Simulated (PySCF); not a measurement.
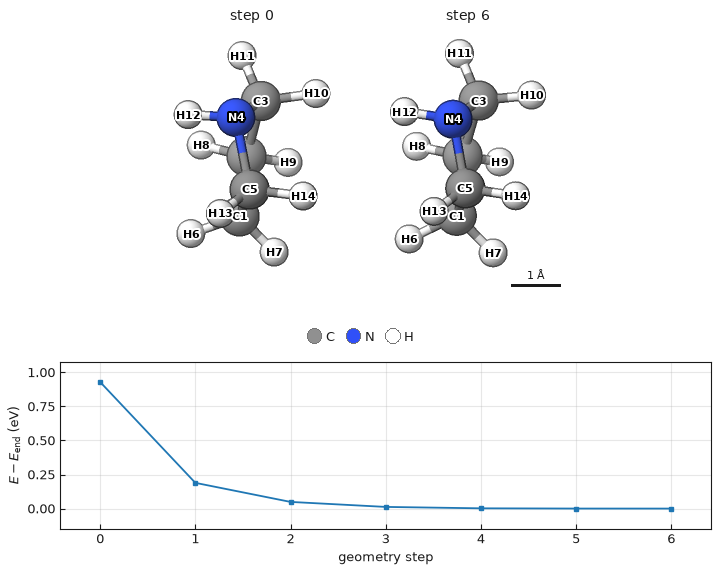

First and last geometry of a relaxation of C4H9N, with the history of the run. A ball-and-stick model, seen from a free direction.

The start comes from MMFF94s. Its atoms were then displaced at random by about 0.03 Å.

All numbers below come from PBE0-D3(BJ)/def2-SVP geometry optimisation, gas phase (PySCF). 

### What do the curves and the structures tell?

It converged. An H atom moves most after the best rigid fit: 0.13 Å. Largest moves by element: H 0.13 Å, N 0.11 Å, C 0.07 Å. Near-neighbour distances that change, for instance: C–N 1.312 → 1.453 Å, C–N 1.528 → 1.454 Å, C–C 1.609 → 1.547 Å, C–H 1.164 → 1.104 Å. Among the angles between lasting bonds that change: C–C–H 103.2° → 111.1°, H–C–H 114.3° → 106.7°, C–N–H 114.8° → 108.9°. The energy falls by 0.929 eV in 6 geometry steps. The run took 27 s on 1 thread of Intel(R) Xeon(R) Platinum 8488C, on a shared host.
